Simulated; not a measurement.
# C2H7Ga: molecular dynamics

Aim: follow the molecule's vibrations and see whether its bonds hold. The start is relaxed first. Runs: 40 steps of 2.5 fs at constant energy, with velocities drawn for 300 K; 250 steps of 0.5 fs at constant energy, with velocities drawn for 3000 K.

All numbers below are computed with an electronic-structure code (RKS B3LYP-D4/def2-mTZVP).

## Step 1: The system as given

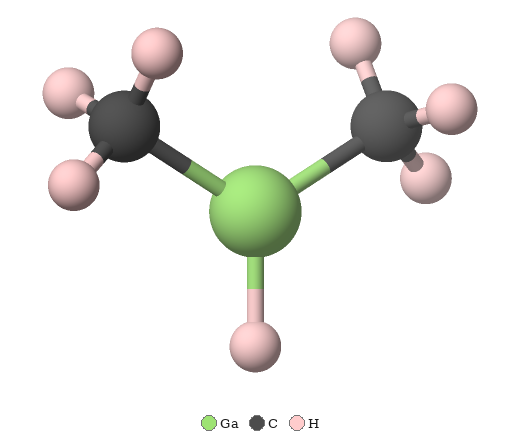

Start, viewed from a chosen angle; gallium green, carbon dark grey, hydrogen pink.

Structure file:

```xyz
10

Ga    0.0000    0.0000    0.0000
C     0.0000    0.0000    1.9800
H    -0.9996   -0.3092    2.3505
H     0.7676   -0.7111    2.3505
H     0.2320    1.0203    2.3505
C     1.7147    0.0000   -0.9900
H     2.0443   -1.0462   -1.1602
H     1.5782    0.5080   -1.9674
H     2.4842    0.5381   -0.3982
H    -1.3596    0.0000   -0.7850
```

## Step 2: Preparing the start

input.yaml reads:

```yaml
crystal:
  periodic: [false, false, false]
  atoms:
    - { symbol: Ga, position_ang: [0.0, 0.0, 0.0] }
    - { symbol: C, position_ang: [0.0, 0.0, 1.98] }
    - { symbol: H, position_ang: [-0.9996, -0.3092, 2.3505] }
    - { symbol: H, position_ang: [0.7676, -0.7111, 2.3505] }
    - { symbol: H, position_ang: [0.232, 1.0203, 2.3505] }
    - { symbol: C, position_ang: [1.7147, 0.0, -0.99] }
    - { symbol: H, position_ang: [2.0443, -1.0462, -1.1602] }
    - { symbol: H, position_ang: [1.5782, 0.508, -1.9674] }
    - { symbol: H, position_ang: [2.4842, 0.5381, -0.3982] }
    - { symbol: H, position_ang: [-1.3596, 0.0, -0.785] }
basis:
  gaussian: { orbitals: def2-mTZVP }
hamiltonian:
  xc: b3lyp
  dispersion: d4
relax:
  f_tol: 0.02
  max_steps: 40
output:
  orbitals: {}
```

Run with:

```
$ dft run input.yaml --threads 2 --pin off --max-ram 3072MiB --backend cpu --events-out ev --progress --plain --runs-dir out
```

The program printed, cut to the lines that bear on the results:

```text
Warning: RAYON_NUM_THREADS=2 ignored (pool sized by the plan → 2); use --threads N
[...]
Functional definition: B3LYP
[...]
988 factors; integrals over basis functions are off by at most 5.4e-4 eV
[...]
mean field -54568.20551498 eV, -2005.3445650174 hartree, gradient 6.5e-6 eV, S^2 0.000000; 0 other end points of the search recorded, 0 dependent functions left out
[...]
reference -54568.20580499 eV, -2005.3445756749 hartree; 25, 25 occupied and 70, 70 virtual orbitals, 988 factors
relax step   1: F+E_penalty+E_count = -54568.45192528 eV  Δ(F+E_penalty+E_count) = +0.000e0 eV  max|allowed force component| = 6.276e-1 eV/Å  Δτ_max = 0.0000 Å  (25 SCF iters, accepted)
[...]
relax step   3: F+E_penalty+E_count = -54568.51171107 eV  Δ(F+E_penalty+E_count) = -3.322e-3 eV  max|allowed force component| = 5.167e-2 eV/Å  Δτ_max = 0.0138 Å  (25 SCF iters, accepted)
[...]
relax step   4: F+E_penalty+E_count = -54568.51205443 eV  Δ(F+E_penalty+E_count) = -3.434e-4 eV  max|allowed force component| = 6.393e-3 eV/Å  Δτ_max = 0.0140 Å  (21 SCF iters, accepted)
988 factors; integrals over basis functions are off by at most 5.3e-4 eV
[...]
mean field -54568.26725671 eV, -2005.3468339840 hartree, gradient 1.2e-5 eV, S^2 0.000000; 1 other end points of the search recorded, 0 dependent functions left out
[...]
reference -54568.26754653 eV, -2005.3468446349 hartree; 25, 25 occupied and 70, 70 virtual orbitals, 988 factors
Total energy: -54568.51234425 eV, -2005.3558407852 hartree
Atom 0 at    -0.008588     0.001631    -0.003782 Å, force    -0.005447     0.000987    -0.002371 eV/Å
Atom 1 at    -0.016763    -0.008373     1.984466 Å, force     0.006275    -0.001979     0.001527 eV/Å
Atom 2 at    -0.972288    -0.327897     2.400494 Å, force    -0.005326    -0.001088    -0.000414 eV/Å
Atom 3 at     0.770990    -0.652679     2.380865 Å, force     0.003894     0.000059     0.002568 eV/Å
Atom 4 at     0.184447     1.001295     2.356568 Å, force    -0.002172     0.003393     0.000209 eV/Å
Atom 5 at     1.713015     0.011413    -0.998516 Å, force     0.006303    -0.001290     0.006393 eV/Å
Atom 6 at     2.022868    -1.019241    -1.200043 Å, force    -0.002241    -0.002097    -0.003416 eV/Å
Atom 7 at     1.630868     0.515790    -1.962141 Å, force    -0.003023     0.002481    -0.003825 eV/Å
Atom 8 at     2.513093     0.480344    -0.423173 Å, force     0.004081    -0.000067     0.001333 eV/Å
Atom 9 at    -1.375841    -0.002384    -0.804039 Å, force    -0.002345    -0.000400    -0.002005 eV/Å
Dipole moment:     0.104846    -0.000382     0.060776 e Å
```

It took 8 s on 2 threads of Intel Xeon Platinum 8488C (Sapphire Rapids), shared host; peak memory 0.21 GiB.

Relaxation path:

```tsv
step	energy from step 1 (eV)	largest force component (eV/Å)
1	0.0000	0.6276
2	-0.0565	0.2025
3	-0.0598	0.0517
4	-0.0601	0.0064
```

Step 1 is the start.

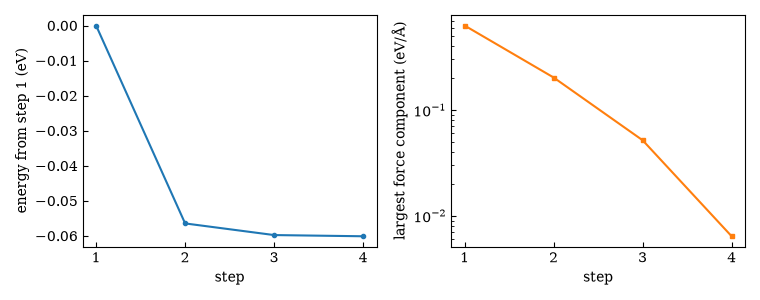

Energy and largest force along the relaxation.

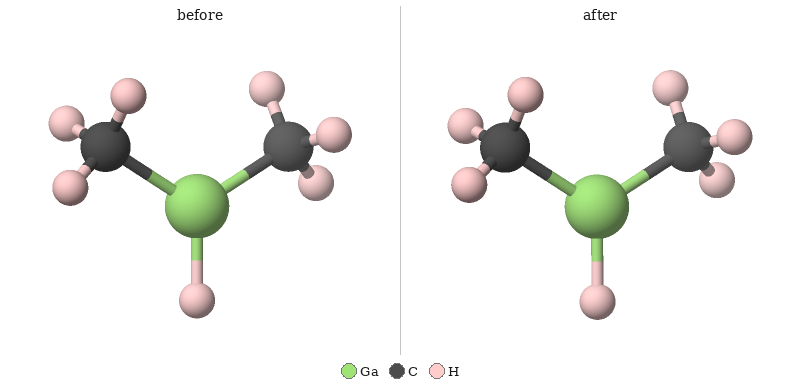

The structure before (left) and after (right), drawn at the same scale.

After: Bond lengths: Ga1–C2 1.988 Å, C2–H3 1.090 Å, C2–H4 1.092 Å, C2–H5 1.095 Å, Ga1–C6 1.988 Å, C6–H7 1.095 Å, C6–H8 1.091 Å, C6–H9 1.091 Å, Ga1–H10 1.584 Å. Angles (14 of 15 angles, heavy atoms first): C2–Ga1–C6 120.3°, Ga1–C2–H3 112.8°, Ga1–C2–H4 111.3°, Ga1–C2–H5 109.5°, C2–Ga1–H10 120.1°, C6–Ga1–H10 119.6°, Ga1–C6–H7 109.4°, Ga1–C6–H8 112.3°, Ga1–C6–H9 111.9°, H3–C2–H4 108.7°, H3–C2–H5 107.6°, H4–C2–H5 106.7°, H7–C6–H8 107.1°, H7–C6–H9 107.1°.

## Step 3: Run 1

40 steps of 2.5 fs at constant energy, with velocities drawn for 300 K, from the relaxed start.

input.yaml reads:

```yaml
crystal:
  periodic: [false, false, false]
  atoms:
    - { symbol: Ga, position_ang: [-0.008588, 0.001631, -0.003782] }
    - { symbol: C, position_ang: [-0.016763, -0.008373, 1.984466] }
    - { symbol: H, position_ang: [-0.972288, -0.327897, 2.400494] }
    - { symbol: H, position_ang: [0.77099, -0.652679, 2.380865] }
    - { symbol: H, position_ang: [0.184447, 1.001295, 2.356568] }
    - { symbol: C, position_ang: [1.713015, 0.011413, -0.998516] }
    - { symbol: H, position_ang: [2.022868, -1.019241, -1.200043] }
    - { symbol: H, position_ang: [1.630868, 0.51579, -1.962141] }
    - { symbol: H, position_ang: [2.513093, 0.480344, -0.423173] }
    - { symbol: H, position_ang: [-1.375841, -0.002384, -0.804039] }
basis:
  gaussian: { orbitals: def2-mTZVP }
hamiltonian:
  xc: b3lyp
  dispersion: d4
md:
  timestep: 2.5
  n_steps: 40
  ensemble: nve
  temperature: 300.0
  initial_velocities: maxwell_boltzmann
  seed: 323449
```

Run with:

```
$ dft run input.yaml --threads 2 --pin off --max-ram 3072MiB --backend cpu --events-out ev --progress --plain --runs-dir out
```

The program printed, cut to the lines that bear on the results:

```text
Warning: RAYON_NUM_THREADS=2 ignored (pool sized by the plan → 2); use --threads N
[...]
[... 1 set-up line as earlier in the session ...]
[...]
988 factors; integrals over basis functions are off by at most 5.1e-4 eV
[...]
mean field -54568.26725661 eV, -2005.3468339805 hartree, gradient 7.6e-6 eV, S^2 0.000000; 0 other end points of the search recorded, 0 dependent functions left out
[...]
reference -54568.26754644 eV, -2005.3468446314 hartree; 25, 25 occupied and 70, 70 virtual orbitals, 988 factors
md step     0: t =     0.00 fs  T =   300.0 K  F+E_penalty+E_count = -54568.51205434 eV  E_kin = 0.310224 eV  conserved = -54568.20183034 eV  (25 SCF iters)
[...]
md step    10: t =    25.00 fs  T =   194.7 K  F+E_penalty+E_count = -54568.39386968 eV  E_kin = 0.201322 eV  conserved = -54568.19254732 eV  (25 SCF iters, 5 dispersion substeps)
[...]
Total energy: -54568.42098037 eV, -2005.3524832244 hartree
Atom 0 at    -0.014079     0.064301    -0.004863 Å, force     0.391151     0.040711     0.127212 eV/Å
Atom 1 at    -0.013177    -0.115317     1.988973 Å, force     0.008180    -0.593298     0.125579 eV/Å
Atom 2 at     0.219547    -1.185486     2.188613 Å, force    -0.092305     0.438503    -0.045114 eV/Å
Atom 3 at     0.799465     0.450672     2.462533 Å, force    -0.264444     0.004895    -0.038634 eV/Å
Atom 4 at    -0.979107     0.086310     2.482068 Å, force     0.435900     0.104328    -0.218771 eV/Å
Atom 5 at     1.746053    -0.155752    -1.007141 Å, force    -1.266238    -0.666627     0.674855 eV/Å
Atom 6 at     2.309368    -0.900569    -0.421787 Å, force     0.136684     0.374389    -0.420392 eV/Å
Atom 7 at     1.496942    -0.534693    -1.996103 Å, force     0.272564    -0.077776    -0.092283 eV/Å
Atom 8 at     2.266068     0.780045    -1.097059 Å, force     0.439629     0.339458     0.022886 eV/Å
Atom 9 at    -1.394724     0.230291    -0.745928 Å, force    -0.061120     0.035417    -0.135339 eV/Å
Dipole moment:     0.090706    -0.003275     0.036392 e Å
```

It took 67 s on 2 threads of Intel Xeon Platinum 8488C (Sapphire Rapids), shared host; peak memory 0.21 GiB.

## Step 4: What the atoms did

The trajectory, every 3 steps (energies from step 0):

```tsv
time (fs)	T (K)	potential energy change (meV/atom)	total energy change (meV/atom)
0.0	300	0.0	0.00
7.5	149	19.8	4.19
15.0	161	15.8	1.46
22.5	200	13.0	2.66
30.0	157	16.3	1.52
37.5	131	21.5	4.05
45.0	197	11.7	0.98
52.5	162	17.1	2.83
60.0	118	21.2	2.41
67.5	208	12.1	2.60
75.0	181	13.7	1.45
82.5	127	21.7	3.80
90.0	250	6.7	1.53
97.5	183	15.6	3.43
100.0	226	9.1	1.45
```

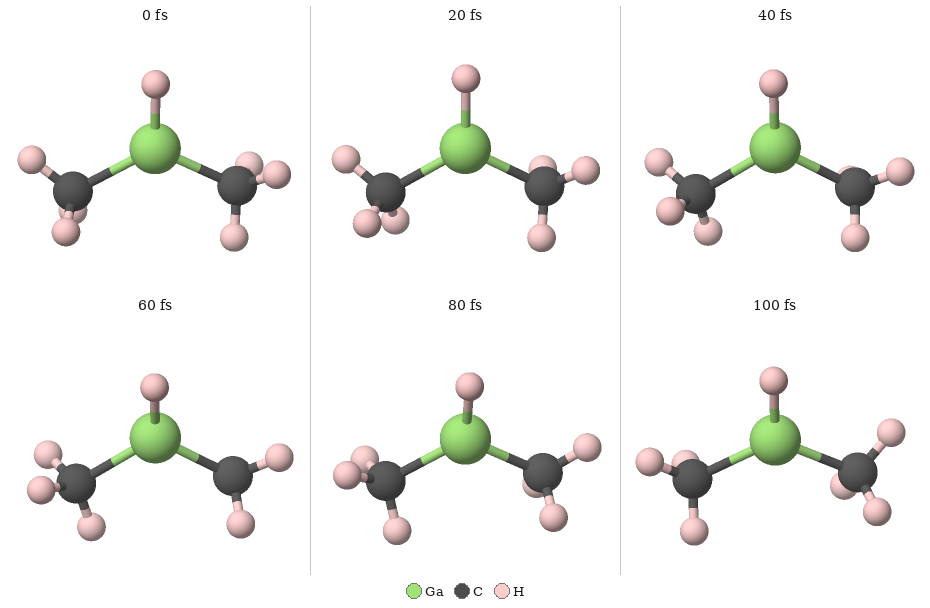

The system at six times, viewed from a chosen angle. Sticks join atoms within a bonding distance in each frame.

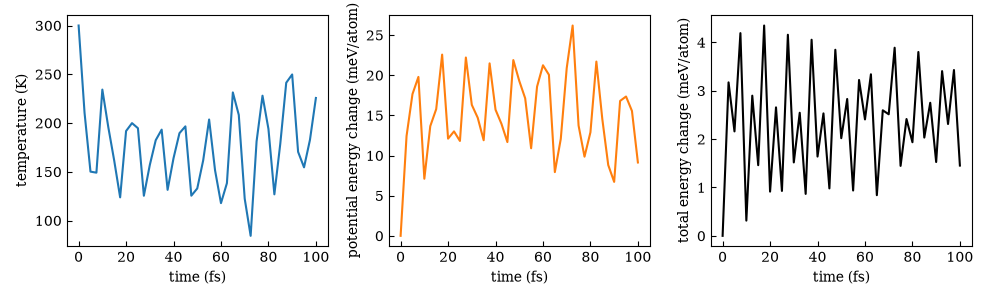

Time series of the run, each on its own scale.

## Step 5: Snapshots as a file

Extended XYZ, with forces in eV/Å:

```xyz
10
time_fs=12.5 T=196 dE=0.1366
Ga   -0.017    0.013   -0.012    0.244    0.237    0.494
C     0.034   -0.020    1.956   -0.626   -0.331    1.065
H    -0.873   -0.555    2.361    0.895    0.407   -0.303
H     0.945   -0.587    2.262   -0.601    0.533    0.030
H     0.021    0.985    2.452    0.242   -0.730   -0.441
C     1.702   -0.009   -0.933    0.394   -0.639   -0.632
H     1.977   -1.099   -0.991    0.007    0.871   -0.070
H     1.623    0.376   -1.951   -0.009   -0.214   -0.117
H     2.523    0.535   -0.471    0.016   -0.110    0.325
H    -1.340   -0.094   -0.787   -0.561   -0.023   -0.351
10
time_fs=25.0 T=195 dE=0.1182
Ga   -0.029    0.027   -0.017   -0.164   -0.535   -0.166
C     0.056   -0.055    1.960    0.585    0.224    0.257
H    -0.669   -0.748    2.394   -0.070    0.322    0.074
H     1.061   -0.367    2.283   -0.184   -0.165   -0.220
H    -0.028    0.954    2.388   -0.456   -0.212    0.055
C     1.723   -0.036   -0.927    0.158   -0.367   -0.015
H     2.087   -1.075   -0.841   -0.168    0.102    0.046
H     1.705    0.177   -2.007    0.255    0.344    0.514
H     2.431    0.549   -0.319   -0.024    0.113   -0.663
H    -1.387   -0.141   -0.832    0.069    0.174    0.118
10
time_fs=37.5 T=131 dE=0.2148
Ga   -0.043    0.032   -0.022   -0.076   -0.308   -0.175
C     0.098   -0.070    1.980   -0.581    0.324   -1.159
H    -0.538   -0.788    2.431   -0.550   -1.199    0.213
H     1.110   -0.256    2.253    0.749    0.093    0.419
H    -0.302    0.833    2.399    0.267    0.945    0.302
C     1.757   -0.074   -0.917   -0.090    1.526   -0.104
H     2.150   -1.051   -0.709    0.385   -0.569   -0.031
H     1.857    0.184   -1.971   -0.463   -0.548   -0.257
H     2.443    0.675   -0.487   -0.170   -0.362    0.499
H    -1.466    0.028   -0.813    0.529    0.099    0.294
10
time_fs=50.0 T=133 dE=0.1930
Ga   -0.049    0.031   -0.026    0.906    0.266    0.423
C     0.097   -0.065    1.977    0.325   -0.301   -0.071
H    -0.351   -1.019    2.313   -0.069    0.601    0.178
H     1.135   -0.061    2.326    0.075   -0.250   -0.337
H    -0.323    0.805    2.479   -0.627   -0.175    0.059
C     1.782   -0.068   -0.908   -1.107   -1.362    0.521
H     2.239   -1.040   -0.661   -0.165    0.125    0.115
H     1.693   -0.066   -1.980    0.391    0.628   -0.438
H     2.404    0.668   -0.428    0.299    0.577   -0.336
H    -1.427    0.324   -0.726   -0.028   -0.109   -0.115
10
time_fs=62.5 T=138 dE=0.2006
Ga   -0.040    0.035   -0.023    0.570    0.203    0.467
C     0.094   -0.068    1.960   -0.509   -0.845    0.707
H    -0.243   -1.071    2.356    0.511    0.706   -0.484
H     1.172    0.051    2.217   -0.898    0.126    0.188
H    -0.599    0.625    2.495    0.858   -0.106   -0.382
C     1.730   -0.106   -0.894    0.700    0.085   -0.626
H     2.298   -0.996   -0.551   -0.258    0.465   -0.256
H     1.784   -0.021   -1.990   -0.363   -0.580    0.158
H     2.324    0.778   -0.628   -0.053   -0.085    0.576
H    -1.332    0.452   -0.742   -0.557    0.031   -0.347
10
time_fs=75.0 T=181 dE=0.1374
Ga   -0.026    0.045   -0.016   -0.382   -0.093   -0.270
C     0.064   -0.103    1.947    0.035    0.999    0.309
H    -0.029   -1.120    2.302   -0.240   -0.265    0.176
H     1.036    0.266    2.289    0.128   -0.170   -0.134
H    -0.659    0.564    2.436   -0.114   -0.494   -0.018
C     1.707   -0.126   -0.920   -0.099    0.436    0.129
H     2.287   -0.931   -0.487    0.228   -0.209    0.066
H     1.643   -0.252   -2.007    0.286    0.384    0.283
H     2.177    0.829   -0.577    0.071   -0.531   -0.748
H    -1.332    0.424   -0.854    0.087   -0.057    0.206
10
time_fs=87.5 T=241 dE=0.0882
Ga   -0.019    0.054   -0.011   -0.572    0.197   -0.125
C     0.032   -0.105    1.966   -0.051   -0.024   -0.852
H     0.074   -1.142    2.225    0.111   -0.875    0.182
H     0.922    0.350    2.344    0.596    0.370    0.326
H    -0.825    0.291    2.454   -0.741    0.506    0.442
C     1.699   -0.140   -0.940    0.778    0.384   -0.643
H     2.347   -0.892   -0.502   -0.009   -0.301    0.244
H     1.636   -0.360   -2.004   -0.263   -0.172   -0.102
H     2.313    0.776   -0.919   -0.321    0.030    0.253
H    -1.397    0.344   -0.824    0.471   -0.115    0.275
10
time_fs=100.0 T=226 dE=0.0914
Ga   -0.014    0.064   -0.005    0.391    0.041    0.127
C    -0.013   -0.115    1.989    0.008   -0.593    0.126
H     0.220   -1.185    2.189   -0.092    0.439   -0.045
H     0.799    0.451    2.462   -0.264    0.005   -0.039
H    -0.979    0.086    2.482    0.436    0.104   -0.219
C     1.746   -0.156   -1.007   -1.266   -0.667    0.675
H     2.309   -0.901   -0.422    0.137    0.374   -0.420
H     1.497   -0.535   -1.996    0.273   -0.078   -0.092
H     2.266    0.780   -1.097    0.440    0.340    0.023
H    -1.395    0.230   -0.746   -0.061    0.035   -0.135
```

Reading of run 1. The temperature starts at 300 K and averages 176 K in the second half, where it ranges from 84 to 250 K; a mean near half the start is what vibrations about a minimum give, since they share energy equally between motion and strain. The total energy strays from its start by at most 4.35 meV/atom, 24 % of the mean kinetic energy, which is poor: the step of 2.5 fs is too long for the fastest motion. The bonding pattern survives the run.

## Step 6: Run 2

250 steps of 0.5 fs at constant energy, with velocities drawn for 3000 K, starting from the last frame of an earlier run, with new velocities. H is given a mass of 2.014 u.

input.yaml reads:

```yaml
crystal:
  periodic: [false, false, false]
  atoms:
    - { symbol: Ga, position_ang: [-0.014079, 0.064301, -0.004863] }
    - { symbol: C, position_ang: [-0.013177, -0.115317, 1.988973] }
    - { symbol: H, position_ang: [0.219547, -1.185486, 2.188613] }
    - { symbol: H, position_ang: [0.799465, 0.450672, 2.462533] }
    - { symbol: H, position_ang: [-0.979107, 0.08631, 2.482068] }
    - { symbol: C, position_ang: [1.746053, -0.155752, -1.007141] }
    - { symbol: H, position_ang: [2.309368, -0.900569, -0.421787] }
    - { symbol: H, position_ang: [1.496942, -0.534693, -1.996103] }
    - { symbol: H, position_ang: [2.266068, 0.780045, -1.097059] }
    - { symbol: H, position_ang: [-1.394724, 0.230291, -0.745928] }
basis:
  gaussian: { orbitals: def2-mTZVP }
hamiltonian:
  xc: b3lyp
  dispersion: d4
md:
  timestep: 0.5
  n_steps: 250
  ensemble: nve
  temperature: 3000.0
  initial_velocities: maxwell_boltzmann
  seed: 523330
  masses: [{ species: H, mass: 2.014 }]
```

Run with:

```
$ dft run input.yaml --threads 2 --pin off --max-ram 3072MiB --backend cpu --events-out ev --progress --plain --runs-dir out
```

The program printed, cut to the lines that bear on the results:

```text
Warning: RAYON_NUM_THREADS=2 ignored (pool sized by the plan → 2); use --threads N
[...]
[... 1 set-up line as earlier in the session ...]
[...]
988 factors; integrals over basis functions are off by at most 5.3e-4 eV
[...]
mean field -54568.17622403 eV, -2005.3434885948 hartree, gradient 9.9e-6 eV, S^2 0.000000; 0 other end points of the search recorded, 0 dependent functions left out
[...]
reference -54568.17651386 eV, -2005.3434992457 hartree; 25, 25 occupied and 70, 70 virtual orbitals, 988 factors
md step     0: t =     0.00 fs  T =  3000.0 K  F+E_penalty+E_count = -54568.42070994 eV  E_kin = 3.102240 eV  conserved = -54565.31846996 eV  (25 SCF iters)
[...]
md step    17: t =     8.50 fs  T =  1233.8 K  F+E_penalty+E_count = -54566.58975736 eV  E_kin = 1.275826 eV  conserved = -54565.31393117 eV  (26 SCF iters, 3 dispersion substeps)
[...]
md step    34: t =    17.00 fs  T =  1996.0 K  F+E_penalty+E_count = -54567.37951880 eV  E_kin = 2.064053 eV  conserved = -54565.31546592 eV  (24 SCF iters, 3 dispersion substeps)
[...]
md step    51: t =    25.50 fs  T =  1564.9 K  F+E_penalty+E_count = -54566.93161966 eV  E_kin = 1.618273 eV  conserved = -54565.31334696 eV  (25 SCF iters, 3 dispersion substeps)
[...]
md step    68: t =    34.00 fs  T =  1574.1 K  F+E_penalty+E_count = -54566.94277064 eV  E_kin = 1.627724 eV  conserved = -54565.31504643 eV  (28 SCF iters, 3 dispersion substeps)
md step    69: t =    34.50 fs  T =  1490.9 K  F+E_penalty+E_count = -54566.85699034 eV  E_kin = 1.541708 eV  conserved = -54565.31528265 eV  (27 SCF iters, 3 dispersion substeps)
md step    70: t =    35.00 fs  T =  1402.2 K  F+E_penalty+E_count = -54566.76522135 eV  E_kin = 1.449959 eV  conserved = -54565.31526243 eV  (30 SCF iters, 3 dispersion substeps)
```

## Step 7: The output, continued: dynamics from the last frame of an earlier run

The log, continued, cut to the lines that bear on the results:

```text
md step    71: t =    35.50 fs  T =  1307.3 K  F+E_penalty+E_count = -54566.66686016 eV  E_kin = 1.351831 eV  conserved = -54565.31502964 eV  (30 SCF iters, 3 dispersion substeps)
[...]
md step    94: t =    47.00 fs  T =  2014.8 K  F+E_penalty+E_count = -54567.39878068 eV  E_kin = 2.083415 eV  conserved = -54565.31536605 eV  (26 SCF iters, 3 dispersion substeps)
[...]
md step   117: t =    58.50 fs  T =  2007.8 K  F+E_penalty+E_count = -54567.39279020 eV  E_kin = 2.076180 eV  conserved = -54565.31661056 eV  (29 SCF iters, 3 dispersion substeps)
[...]
md step   140: t =    70.00 fs  T =  1148.1 K  F+E_penalty+E_count = -54566.50057532 eV  E_kin = 1.187211 eV  conserved = -54565.31336418 eV  (27 SCF iters, 3 dispersion substeps)
[...]
md step   161: t =    80.50 fs  T =  2211.2 K  F+E_penalty+E_count = -54567.60133405 eV  E_kin = 2.286519 eV  conserved = -54565.31481495 eV  (25 SCF iters, 3 dispersion substeps)
md step   162: t =    81.00 fs  T =  2137.7 K  F+E_penalty+E_count = -54567.52540524 eV  E_kin = 2.210505 eV  conserved = -54565.31489996 eV  (26 SCF iters, 3 dispersion substeps)
```

## Step 8: The log goes on: dynamics from the last frame of an earlier run

The log, continued, cut to the lines that bear on the results:

```text
md step   163: t =    81.50 fs  T =  2067.1 K  F+E_penalty+E_count = -54567.45260816 eV  E_kin = 2.137526 eV  conserved = -54565.31508187 eV  (25 SCF iters, 3 dispersion substeps)
[...]
md step   181: t =    90.50 fs  T =  1605.4 K  F+E_penalty+E_count = -54566.97614936 eV  E_kin = 1.660150 eV  conserved = -54565.31599948 eV  (26 SCF iters, 3 dispersion substeps)
[...]
md step   199: t =    99.50 fs  T =  1453.1 K  F+E_penalty+E_count = -54566.81780764 eV  E_kin = 1.502582 eV  conserved = -54565.31522537 eV  (26 SCF iters, 3 dispersion substeps)
[...]
md step   217: t =   108.50 fs  T =  2217.4 K  F+E_penalty+E_count = -54567.60824858 eV  E_kin = 2.292969 eV  conserved = -54565.31527991 eV  (26 SCF iters, 3 dispersion substeps)
[...]
Atom 0 at     0.003293    -0.120415     0.011401 Å, force     3.088249    -1.072657     1.431631 eV/Å
Atom 1 at    -0.097661     0.199254     2.111208 Å, force    -1.636996     1.349675    -2.219808 eV/Å
Atom 2 at    -0.516007     1.255719     2.117601 Å, force     0.659934    -1.071603     0.754135 eV/Å
Atom 3 at    -0.900200    -0.476454     2.402489 Å, force     0.026593     0.028417     0.246849 eV/Å
Atom 4 at     0.783441     0.054027     2.711234 Å, force     0.413319     0.207699    -0.057158 eV/Å
Atom 5 at     1.778330     0.271182    -1.150234 Å, force    -3.188790    -0.741762     1.168706 eV/Å
Atom 6 at     1.359011     0.300486    -2.096409 Å, force    -0.784167    -0.674926    -2.399721 eV/Å
Atom 7 at     1.783115     1.277826    -0.992162 Å, force     1.257383     3.043675     0.927674 eV/Å
Atom 8 at     2.718424    -0.186589    -1.223821 Å, force     1.156154    -0.811380     0.674467 eV/Å
Atom 9 at    -0.800287    -1.325874    -0.485231 Å, force    -0.991680    -0.257137    -0.526774 eV/Å
Dipole moment:    -0.153623     0.232536    -0.047591 e Å
```

It took 6.6 min on 2 threads of Intel Xeon Platinum 8488C (Sapphire Rapids), shared host; peak memory 0.21 GiB.

(Part 1 of 2 ends here.)
